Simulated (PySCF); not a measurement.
**CH₈OSi₃: NMR shifts at several levels of theory**

Aim: compute the NMR shifts of CH₈OSi₃ (`[SiH3][Si@H]1C[SiH2]O1`) at several levels, and see how far they spread and what each costs.

Programs: PySCF 2.14.0, with density-fitted response routines of our own. Each step states its level of theory. These are calculated values for one molecule in the gas phase, unless marked as measured. Atoms are numbered from 0 throughout.

### Step 1. The starting structure

13 atoms, charge 0, multiplicity 1; geometry from: GFN2-xTB. The atoms were then displaced at random by about 0.01 Å, so the start is not that level's minimum.

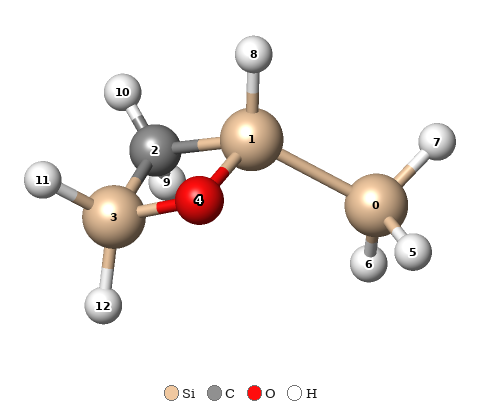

The starting geometry (silicon light orange, carbon grey, oxygen red, hydrogen white), atoms numbered.

### Step 2. Geometry optimisation at PBE0-D3(BJ)/def2-SVP

Job settings and geometry (Å):

```
{"job": {"xc": "PBE0", "basis": "def2-SVP", "d3": "d3bj", "grid": 1, "shake": 0.01, "kind": "geom"}, "charge": 0, "multiplicity": 1}
Si     2.345510     0.028790     0.209940
Si     0.119100    -0.079390     0.831810
C     -1.217380     0.975830    -0.101100
Si    -1.740670    -0.712150    -0.776710
O     -0.561320    -1.430940     0.088060
H      2.989860    -1.233290     0.027450
H      2.555330     0.794060    -1.043580
H      3.088090     0.779640     1.238850
H     -0.226440    -0.187550     2.274170
H     -0.826180     1.682510    -0.818390
H     -1.922070     1.505070     0.537640
H     -3.051620    -1.197880    -0.283230
H     -1.546390    -0.941580    -2.195250
```

Run with:

```console
OMP_NUM_THREADS=1 python probes_run.py task.json out
```

This one command runs all jobs of the session in turn.

Log:

```text
step   0  E = -985.81740190  max force = 0.034975
step   1  E = -985.82813655  max force = 0.005670
step   2  E = -985.82854185  max force = 0.002637
step   3  E = -985.82867649  max force = 0.000892
step   4  E = -985.82871289  max force = 0.000624
step   5  E = -985.82882086  max force = 0.002073
step   6  E = -985.82895250  max force = 0.003374
step   7  E = -985.82913694  max force = 0.004642
step   8  E = -985.82925282  max force = 0.003289
step   9  E = -985.82938850  max force = 0.000485
step  10  E = -985.82939681  max force = 0.000442
optimisation converged
```

Run time: 32 s. Hardware: 1 thread of AMD EPYC 9R45, shared host; peak memory 0.52 GiB.

Step by step:

| step | energy from step 0 (eV) | largest force component (eV/Å) |
| --- | --- | --- |
| 0 | 0.0000 | 1.7985 |
| 1 | -0.2921 | 0.2916 |
| 2 | -0.3031 | 0.1356 |
| 3 | -0.3068 | 0.0459 |
| 4 | -0.3078 | 0.0321 |
| 5 | -0.3107 | 0.1066 |
| 6 | -0.3143 | 0.1735 |
| 7 | -0.3193 | 0.2387 |
| 8 | -0.3225 | 0.1691 |
| 9 | -0.3262 | 0.0249 |
| 10 | -0.3264 | 0.0227 |

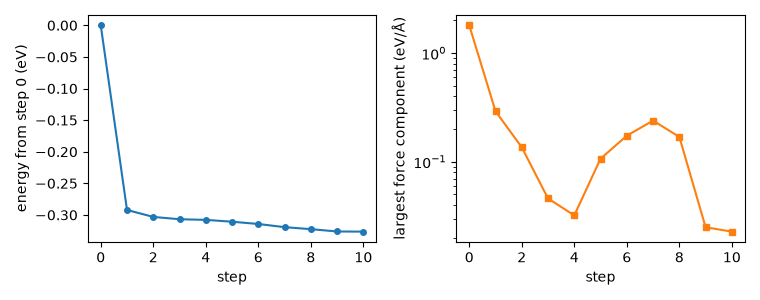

Energy and force, step by step.

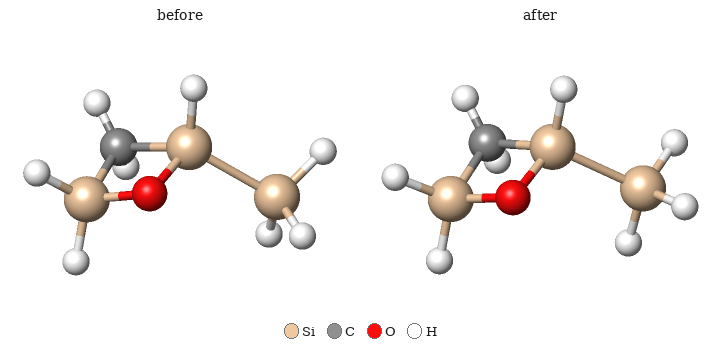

Before and after, at one scale.

Close pairs (by a distance rule), those that changed most:

| bond | before (Å) | after (Å) | change (Å) |
| --- | --- | --- | --- |
| Si3–O4 | 1.630 | 1.700 | +0.070 |
| Si0–H5 | 1.429 | 1.494 | +0.066 |
| Si3–H12 | 1.450 | 1.491 | +0.041 |
| Si1–C2 | 1.942 | 1.905 | -0.037 |
| Si0–Si1 | 2.314 | 2.344 | +0.030 |
| Si0–H7 | 1.474 | 1.497 | +0.023 |
| Si1–O4 | 1.686 | 1.707 | +0.021 |
| C2–H9 | 1.080 | 1.100 | +0.020 |

The next job starts from the end point, and lists it.

| at the end point | value |
| --- | --- |
| point group (found at 0.08 Å tolerance) | C1 |
| rotational constants (GHz, main isotopes) | 5.349, 1.389, 1.317 |
| dipole moment (D) | 1.71 |

### Step 3. Shielding tensors: PBE0/pcSseg-1

Job settings and geometry (Å):

```
{"job": {"kind": "nmr", "xc": "PBE0", "basis": "pcSseg-1", "pop": false}, "charge": 0, "multiplicity": 1}
Si     2.332503     0.113977     0.292153
Si     0.077699    -0.248862     0.818881
C     -1.158848     0.919871    -0.037406
Si    -1.743293    -0.679454    -0.874880
O     -0.572061    -1.577648    -0.032350
H      3.181968    -1.058241     0.663062
H      2.456732     0.361584    -1.178520
H      2.830115     1.323038     1.021714
H     -0.127765    -0.398072     2.292616
H     -0.720690     1.671516    -0.711102
H     -1.883219     1.413061     0.627939
H     -3.131550    -1.115303    -0.546232
H     -1.540310    -0.745219    -2.350969
```

Method: GIAO PBE0/pcSseg-1 NMR shielding, non-relativistic, gas phase.

Log:

```text
coarse grid: 12008 points
cycle   1  E = -985.9723797611  dE =  2.865e-01  |g| = 8.151e-01  |ddm| = 3.252e+00
cycle   2  E = -985.6657167591  dE =  3.067e-01  |g| = 1.470e+00  |ddm| = 2.298e+00
cycle   3  E = -986.0963584254  dE = -4.306e-01  |g| = 1.473e-01  |ddm| = 1.785e+00
cycle   4  E = -986.1003033155  dE = -3.945e-03  |g| = 6.659e-02  |ddm| = 1.831e-01
cycle   5  E = -986.1014302075  dE = -1.127e-03  |g| = 9.297e-03  |ddm| = 7.068e-02
cycle   6  E = -986.1014519411  dE = -2.173e-05  |g| = 1.845e-03  |ddm| = 1.562e-02
cycle   7  E = -986.1014528231  dE = -8.820e-07  |g| = 2.981e-04  |ddm| = 2.586e-03
final grid: 101176 points
cycle   8  E = -986.1386620629  dE = -5.972e-06  |g| = 8.066e-03  |ddm| = 1.363e-02
cycle   9  E = -986.1386377780  dE =  2.428e-05  |g| = 1.371e-02  |ddm| = 1.637e-02
cycle  10  E = -986.1386743704  dE = -3.659e-05  |g| = 8.833e-04  |ddm| = 1.099e-02
cycle  11  E = -986.1386745156  dE = -1.452e-07  |g| = 2.374e-04  |ddm| = 9.611e-04
cycle  12  E = -986.1386745303  dE = -1.467e-08  |g| = 3.007e-05  |ddm| = 3.024e-04
cycle  13  E = -986.1386745305  dE = -2.337e-10  |g| = 6.359e-06  |ddm| = 4.342e-05
converged SCF energy = -986.1386745305

GIAO shielding tensors (ppm)
atom      isotropic    diamagn.    paramagn.     s11        s22        s33       span
  0 Si     457.241     880.431    -423.190    449.735    455.916    466.073     16.338
  1 Si     320.224     879.948    -559.724    243.886    303.846    412.940    169.055
  2 C      175.951     259.738     -83.788    135.922    195.111    196.819     60.897
  3 Si     339.589     879.140    -539.551    285.027    314.979    418.760    133.733
  4 O      259.575     397.490    -137.915    171.182    266.798    340.745    169.563
  5 H       27.557      28.454      -0.898     24.546     25.222     32.903      8.357
  6 H       27.743      29.555      -1.812     24.657     26.331     32.243      7.586
  7 H       27.878      28.754      -0.876     25.010     25.684     32.940      7.929
  8 H       25.131      29.009      -3.878     22.655     23.660     29.077      6.423
  9 H       29.837      32.458      -2.621     26.203     28.074     35.234      9.031
 10 H       29.687      30.666      -0.979     26.057     26.885     36.119     10.063
 11 H       25.613      28.049      -2.436     22.569     23.591     30.679      8.110
 12 H       25.616      28.899      -3.284     22.952     23.495     30.399      7.447
```

Wall time 6.2 s (1 thread of AMD EPYC 9R45, shared host); peak memory 0.83 GiB.

The references, computed at this level on geometries of the same kind, shield at (ppm): 1H TMS 31.27, 13C TMS 184.4, 29Si TMS 352.0, 17O H2O 334.6. Their shielding less the atom's gives the shift. The references are single molecules in the gas phase, so shifts against H2O, NH3, PH3, H3PO4 or CFCl3 are not on the usual liquid scales and can be off by tens of ppm. Atoms listed in one row are averaged.

| atoms | environment | σ (ppm) | δ (ppm) | δ scaled to CDCl3 |
| --- | --- | --- | --- | --- |
| C2 | sp3 CH2 bonded to 2 Si | 176.0 | 8.5 | 7.7 |
| H8 |  | 25.13 | 6.14 | – |
| H11 |  | 25.61 | 5.65 | – |
| H12 |  | 25.62 | 5.65 | – |
| H5, H6, H7 | hydrogen on a silicon bonded to Si | 27.73 | 3.54 | – |
| H10 | hydrogen on an sp3 CH2 bonded to 2 Si | 29.69 | 1.58 | 1.71 |
| H9 | hydrogen on an sp3 CH2 bonded to 2 Si | 29.84 | 1.43 | 1.57 |
| Si1 |  | 320.2 | 31.8 | – |
| Si3 |  | 339.6 | 12.4 | – |
| Si0 | silicon bonded to Si, 3 H | 457.2 | -105.2 | – |
| O4 | oxygen bonded to 2 Si, in a 4-membered ring | 259.6 | 75.0 | – |

The scaled column applies a straight-line fit of computed shieldings to shifts measured in CDCl3 (root-mean-square error 0.21 ppm for H, 2.0 ppm for C).

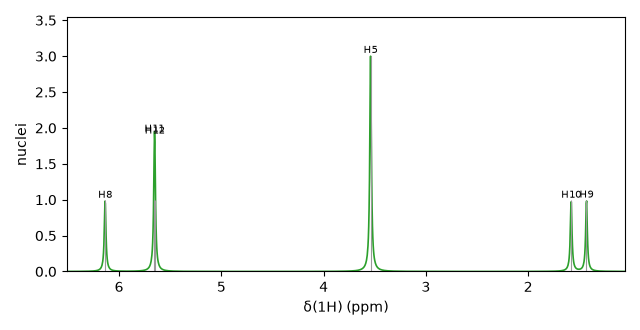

1H lines at the computed shifts, without couplings. Lines are broadened to a width of 0.02 ppm (Lorentzian).

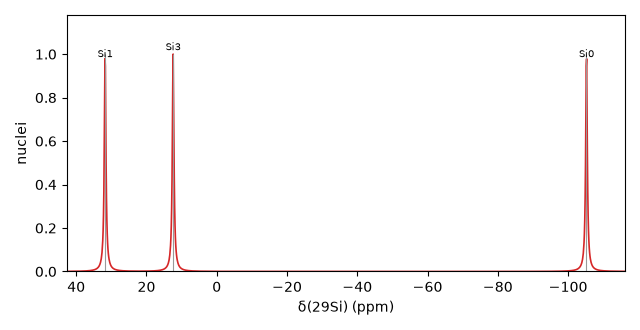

29Si lines at the computed shifts, without couplings. Lines are broadened to a width of 0.55 ppm (Lorentzian).

Ring of atoms Si1, C2, Si3, O4: NICS(0) -4.1, NICS(1) -1.1, NICS(1)zz 1.5 ppm (means of both faces). The ring holds saturated atoms, so no π current runs round it: these values come from its σ bonds, any local π bonds and neighbouring rings, and say nothing of aromaticity.

### Step 4. Shielding tensors: mPW1PW91/pcSseg-1

Settings changed since step 3:

```diff
@@ -1,2 +1,2 @@
-{"job": {"kind": "nmr", "xc": "PBE0", "basis": "pcSseg-1", "pop": false}, "charge": 0, "multiplicity": 1}
+{"job": {"kind": "nmr", "xc": "mPW1PW91", "basis": "pcSseg-1", "pop": false}, "charge": 0, "multiplicity": 1}
 Si     2.332503     0.113977     0.292153
```

With the program's defaults for keys left out, this is: GIAO mPW1PW91/pcSseg-1 NMR shielding, non-relativistic, gas phase.

Log:

```text
coarse grid: 12008 points
cycle   1  E = -986.4742700985  dE =  2.868e-01  |g| = 8.302e-01  |ddm| = 3.253e+00
cycle   2  E = -986.1552323935  dE =  3.190e-01  |g| = 1.497e+00  |ddm| = 2.319e+00
cycle   3  E = -986.6026012791  dE = -4.474e-01  |g| = 1.486e-01  |ddm| = 1.806e+00
cycle   4  E = -986.6066014283  dE = -4.000e-03  |g| = 6.905e-02  |ddm| = 1.866e-01
cycle   5  E = -986.6078133396  dE = -1.212e-03  |g| = 9.190e-03  |ddm| = 7.218e-02
cycle   6  E = -986.6078350057  dE = -2.167e-05  |g| = 1.920e-03  |ddm| = 1.572e-02
cycle   7  E = -986.6078359483  dE = -9.426e-07  |g| = 2.972e-04  |ddm| = 2.644e-03
final grid: 101176 points
cycle   8  E = -986.6432781853  dE = -9.616e-06  |g| = 5.214e-03  |ddm| = 1.403e-02
cycle   9  E = -986.6432682130  dE =  9.972e-06  |g| = 8.824e-03  |ddm| = 1.058e-02
cycle  10  E = -986.6432834481  dE = -1.524e-05  |g| = 5.828e-04  |ddm| = 7.055e-03
cycle  11  E = -986.6432835149  dE = -6.686e-08  |g| = 1.465e-04  |ddm| = 5.796e-04
cycle  12  E = -986.6432835207  dE = -5.728e-09  |g| = 2.676e-05  |ddm| = 2.175e-04
cycle  13  E = -986.6432835209  dE = -2.167e-10  |g| = 6.799e-06  |ddm| = 4.485e-05
converged SCF energy = -986.6432835209

GIAO shielding tensors (ppm)
atom      isotropic    diamagn.    paramagn.     s11        s22        s33       span
  0 Si     453.918     880.482    -426.563    446.487    452.659    462.610     16.123
  1 Si     319.265     880.117    -560.851    243.605    303.633    410.559    166.954
  2 C      175.330     259.927     -84.598    135.824    194.309    195.856     60.031
  3 Si     338.769     879.229    -540.460    284.926    314.824    416.557    131.630
  4 O      259.567     397.825    -138.259    172.627    266.490    339.582    166.956
  5 H       27.632      28.523      -0.890     24.636     25.314     32.947      8.311
  6 H       27.817      29.653      -1.837     24.744     26.420     32.285      7.541
  7 H       27.951      28.826      -0.876     25.095     25.772     32.984      7.889
  8 H       25.248      29.101      -3.854     22.771     23.759     29.213      6.442
  9 H       29.921      32.560      -2.639     26.299     28.164     35.300      9.001
 10 H       29.776      30.735      -0.958     26.156     26.992     36.181     10.025
 11 H       25.721      28.112      -2.391     22.680     23.688     30.795      8.114
 12 H       25.725      28.981      -3.256     23.062     23.596     30.517      7.455
```

It took 6.3 s on 1 thread of AMD EPYC 9R45, shared host; peak memory 0.83 GiB.

This run: δ C2 8.2, Si1 31.6, Si3 12.1, Si0 -103.1, H8 6.07, H11 5.60 ppm.

### Step 5. Shielding tensors: WP04/pcSseg-1

Settings changed since step 4:

```diff
@@ -1,2 +1,2 @@
-{"job": {"kind": "nmr", "xc": "mPW1PW91", "basis": "pcSseg-1", "pop": false}, "charge": 0, "multiplicity": 1}
+{"job": {"kind": "nmr", "xc": "WP04", "basis": "pcSseg-1", "pop": false}, "charge": 0, "multiplicity": 1}
 Si     2.332503     0.113977     0.292153
```

With the program's defaults for keys left out, this is: GIAO WP04/pcSseg-1 NMR shielding, non-relativistic, gas phase.

Log:

```text
coarse grid: 12008 points
cycle   1  E = -998.6999896247  dE =  2.986e-01  |g| = 1.194e+00  |ddm| = 3.358e+00
cycle   2  E = -997.6561161431  dE =  1.044e+00  |g| = 2.419e+00  |ddm| = 4.067e+00
cycle   3  E = -998.9399061633  dE = -1.284e+00  |g| = 3.199e-01  |ddm| = 3.615e+00
cycle   4  E = -998.9541652527  dE = -1.426e-02  |g| = 2.058e-01  |ddm| = 4.423e-01
cycle   5  E = -998.9647340333  dE = -1.057e-02  |g| = 2.249e-02  |ddm| = 1.946e-01
cycle   6  E = -998.9648606594  dE = -1.266e-04  |g| = 7.295e-03  |ddm| = 3.995e-02
cycle   7  E = -998.9648740485  dE = -1.339e-05  |g| = 1.143e-03  |ddm| = 1.017e-02
cycle   8  E = -998.9648743011  dE = -2.526e-07  |g| = 1.792e-04  |ddm| = 1.512e-03
final grid: 101176 points
cycle   9  E = -999.0119256271  dE = -1.020e-05  |g| = 6.370e-03  |ddm| = 1.389e-02
cycle  10  E = -999.0119083831  dE =  1.724e-05  |g| = 1.111e-02  |ddm| = 1.270e-02
cycle  11  E = -999.0119332977  dE = -2.491e-05  |g| = 1.309e-03  |ddm| = 8.826e-03
cycle  12  E = -999.0119336114  dE = -3.137e-07  |g| = 3.115e-04  |ddm| = 1.438e-03
cycle  13  E = -999.0119336357  dE = -2.429e-08  |g| = 6.339e-05  |ddm| = 3.814e-04
cycle  14  E = -999.0119336366  dE = -9.341e-10  |g| = 1.324e-05  |ddm| = 7.654e-05
converged SCF energy = -999.0119336366

GIAO shielding tensors (ppm)
atom      isotropic    diamagn.    paramagn.     s11        s22        s33       span
  0 Si     427.261     882.468    -455.207    418.380    425.651    437.751     19.371
  1 Si     315.027     883.215    -568.188    246.907    307.996    390.177    143.270
  2 C      163.950     261.523     -97.573    127.748    181.281    182.820     55.073
  3 Si     339.032     881.543    -542.511    293.181    320.204    403.711    110.530
  4 O      252.245     401.719    -149.474    185.975    249.369    321.390    135.415
  5 H       28.381      29.273      -0.891     25.612     26.229     33.302      7.690
  6 H       28.564      31.012      -2.448     25.717     27.318     32.657      6.940
  7 H       28.671      29.682      -1.011     26.037     26.645     33.331      7.294
  8 H       26.350      30.041      -3.691     23.863     24.757     30.430      6.567
  9 H       30.419      33.670      -3.252     27.051     28.812     35.392      8.341
 10 H       30.285      31.178      -0.893     26.887     27.795     36.173      9.286
 11 H       26.745      28.762      -2.017     23.780     24.627     31.829      8.048
 12 H       26.758      30.014      -3.256     24.130     24.573     31.571      7.441
```

Wall time 6.4 s (1 thread of AMD EPYC 9R45, shared host); peak memory 0.83 GiB.

This run: δ C2 8.5, Si1 23.7, Si3 -0.3, Si0 -88.6, H8 5.21, H11 4.82 ppm.

### Step 6. NMR shieldings: B97-2/pcSseg-1

Settings changed since step 5:

```diff
@@ -1,2 +1,2 @@
-{"job": {"kind": "nmr", "xc": "WP04", "basis": "pcSseg-1", "pop": false}, "charge": 0, "multiplicity": 1}
+{"job": {"kind": "nmr", "xc": "B97-2", "basis": "pcSseg-1", "pop": false}, "charge": 0, "multiplicity": 1}
 Si     2.332503     0.113977     0.292153
```

With the program's defaults for keys left out, this is: GIAO B97-2/pcSseg-1 NMR shielding, non-relativistic, gas phase.

Log:

```text
coarse grid: 12008 points
cycle   1  E = -986.4661357855  dE =  2.762e-01  |g| = 8.372e-01  |ddm| = 3.265e+00
cycle   2  E = -986.0990144058  dE =  3.671e-01  |g| = 1.562e+00  |ddm| = 2.498e+00
cycle   3  E = -986.5978439566  dE = -4.988e-01  |g| = 1.561e-01  |ddm| = 1.988e+00
cycle   4  E = -986.6023274709  dE = -4.484e-03  |g| = 7.724e-02  |ddm| = 2.094e-01
cycle   5  E = -986.6038565156  dE = -1.529e-03  |g| = 9.929e-03  |ddm| = 8.180e-02
cycle   6  E = -986.6038841605  dE = -2.764e-05  |g| = 2.438e-03  |ddm| = 1.853e-02
cycle   7  E = -986.6038856629  dE = -1.502e-06  |g| = 3.201e-04  |ddm| = 3.217e-03
final grid: 101176 points
cycle   8  E = -986.6354023111  dE = -2.734e-05  |g| = 6.079e-03  |ddm| = 1.722e-02
cycle   9  E = -986.6353948126  dE =  7.498e-06  |g| = 8.182e-03  |ddm| = 1.007e-02
cycle  10  E = -986.6354060180  dE = -1.121e-05  |g| = 1.718e-03  |ddm| = 7.758e-03
cycle  11  E = -986.6354065295  dE = -5.115e-07  |g| = 1.339e-04  |ddm| = 1.356e-03
cycle  12  E = -986.6354065339  dE = -4.481e-09  |g| = 4.175e-05  |ddm| = 1.880e-04
cycle  13  E = -986.6354065344  dE = -4.627e-10  |g| = 9.232e-06  |ddm| = 5.711e-05
converged SCF energy = -986.6354065344

GIAO shielding tensors (ppm)
atom      isotropic    diamagn.    paramagn.     s11        s22        s33       span
  0 Si     458.764     880.562    -421.798    451.282    457.860    467.149     15.867
  1 Si     328.221     880.262    -552.041    254.672    313.642    416.348    161.676
  2 C      175.741     259.665     -83.924    137.449    194.102    195.674     58.225
  3 Si     347.880     879.351    -531.471    295.354    325.360    422.925    127.571
  4 O      260.212     397.977    -137.765    175.130    266.808    338.698    163.568
  5 H       27.738      28.672      -0.934     24.778     25.439     32.996      8.217
  6 H       27.925      29.848      -1.923     24.889     26.547     32.339      7.449
  7 H       28.051      28.977      -0.926     25.231     25.893     33.029      7.797
  8 H       25.376      29.231      -3.855     22.900     23.881     29.346      6.447
  9 H       30.003      32.654      -2.651     26.409     28.256     35.345      8.937
 10 H       29.854      30.779      -0.925     26.262     27.090     36.210      9.948
 11 H       25.843      28.227      -2.384     22.801     23.810     30.918      8.117
 12 H       25.849      29.138      -3.290     23.184     23.720     30.641      7.457
```

Run time: 6.3 s. Hardware: 1 thread of AMD EPYC 9R45, shared host; peak memory 0.83 GiB.

Key values: δ C2 7.9, Si1 29.2, Si3 9.5, Si0 -101.4, H8 6.00, H11 5.53 ppm.

### Step 7. NMR shieldings: BHandHLYP/pcSseg-1

Settings changed since step 6:

```diff
@@ -1,2 +1,2 @@
-{"job": {"kind": "nmr", "xc": "B97-2", "basis": "pcSseg-1", "pop": false}, "charge": 0, "multiplicity": 1}
+{"job": {"kind": "nmr", "xc": "BHandHLYP", "basis": "pcSseg-1", "pop": false}, "charge": 0, "multiplicity": 1}
 Si     2.332503     0.113977     0.292153
```

Level: GIAO BHandHLYP/pcSseg-1 NMR shielding, non-relativistic, gas phase.

Log:

```text
coarse grid: 12008 points
cycle   1  E = -986.4254915405  dE =  2.927e-01  |g| = 7.649e-01  |ddm| = 3.202e+00
cycle   2  E = -986.3461696178  dE =  7.932e-02  |g| = 1.023e+00  |ddm| = 1.476e+00
cycle   3  E = -986.5417207776  dE = -1.956e-01  |g| = 8.072e-02  |ddm| = 9.782e-01
cycle   4  E = -986.5428586271  dE = -1.138e-03  |g| = 3.996e-02  |ddm| = 1.000e-01
cycle   5  E = -986.5432618726  dE = -4.032e-04  |g| = 5.391e-03  |ddm| = 3.777e-02
cycle   6  E = -986.5432688508  dE = -6.978e-06  |g| = 8.657e-04  |ddm| = 7.625e-03
final grid: 101176 points
cycle   7  E = -986.5677512392  dE = -4.563e-06  |g| = 2.205e-03  |ddm| = 7.258e-03
cycle   8  E = -986.5677513704  dE = -1.312e-07  |g| = 2.077e-03  |ddm| = 4.191e-03
cycle   9  E = -986.5677524236  dE = -1.053e-06  |g| = 2.702e-04  |ddm| = 1.949e-03
cycle  10  E = -986.5677524371  dE = -1.346e-08  |g| = 7.731e-05  |ddm| = 2.757e-04
cycle  11  E = -986.5677524382  dE = -1.140e-09  |g| = 2.976e-05  |ddm| = 1.032e-04
cycle  12  E = -986.5677524384  dE = -2.024e-10  |g| = 3.226e-06  |ddm| = 2.684e-05
converged SCF energy = -986.5677524384

GIAO shielding tensors (ppm)
atom      isotropic    diamagn.    paramagn.     s11        s22        s33       span
  0 Si     458.169     879.231    -421.062    450.579    456.859    467.070     16.491
  1 Si     332.327     879.064    -546.737    261.745    320.955    414.281    152.536
  2 C      177.216     259.840     -82.624    139.368    195.335    196.944     57.576
  3 Si     353.562     877.963    -524.401    304.377    333.499    422.809    118.432
  4 O      266.547     399.810    -133.263    186.728    268.747    344.167    157.439
  5 H       27.879      28.676      -0.797     24.868     25.559     33.210      8.341
  6 H       28.068      29.871      -1.803     24.981     26.681     32.543      7.562
  7 H       28.204      28.992      -0.789     25.338     26.032     33.240      7.902
  8 H       25.764      29.284      -3.520     23.218     24.144     29.929      6.711
  9 H       30.261      32.804      -2.542     26.511     28.390     35.883      9.372
 10 H       30.101      30.849      -0.748     26.328     27.241     36.734     10.407
 11 H       26.164      28.274      -2.109     23.088     24.027     31.377      8.289
 12 H       26.167      29.160      -2.993     23.450     23.946     31.104      7.654
```

It took 6.2 s on 1 thread of AMD EPYC 9R45, shared host; peak memory 0.83 GiB.

In short: δ C2 6.8, Si1 26.1, Si3 4.9, Si0 -99.7, H8 5.68, H11 5.28 ppm.

(Continued in part 2 of 2.)
